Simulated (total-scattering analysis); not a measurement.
# Ripples in G(r) from a short Q range: aqueous KF

The sample is aqueous KF at 330 K, 96 atoms in a periodic box. The method: ab initio molecular dynamics, DFT, revPBE-D3(BJ), plane waves, PAW, Langevin thermostat, no spin, fixed volume, run in the unnamed code. The density is 1.20 g/cm³, the mean pressure 0.4 GPa. All curves are averages over 0.7 ps. That is long enough for bond lengths and angles, too short for slow changes of the network. It starts from the last frame of a classical run.

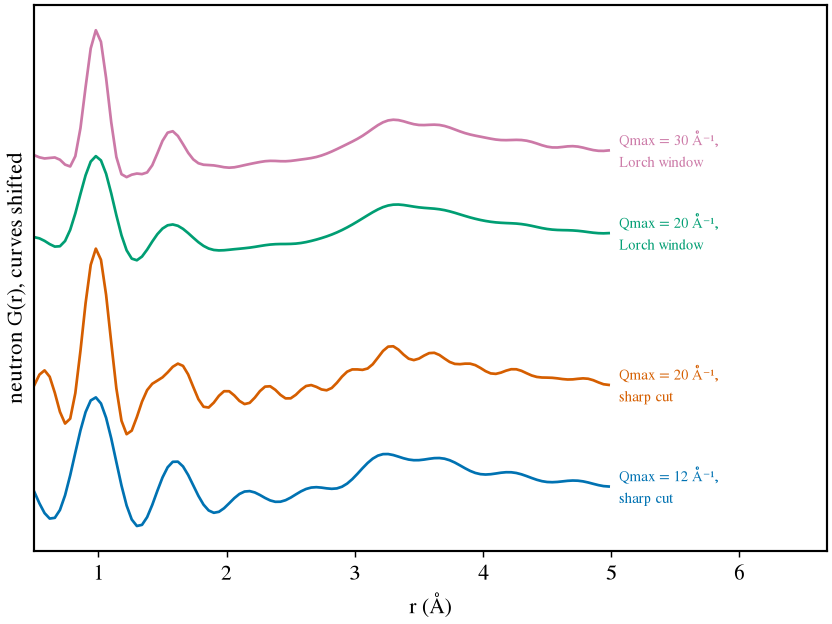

G(r) is the sine transform of Q(S(Q) − 1), and S(Q) is only known up to some Qmax. With a sharp cut and a larger Qmax narrow peaks get sharper: the one at 0.98 Å rises from 3.8 Å⁻² at 12 Å⁻¹ to 6.0 Å⁻² at 20 Å⁻¹.

Values given without a source come from calculations.

Cost of the run (unnamed code, dynamics of 934 steps, revPBE-D3(BJ), KH20O10F, 96 atoms, k-mesh 1×1×1, cutoff 420 eV): 50 min of wall time on 4 threads of Arm Neoverse V2, shared host.
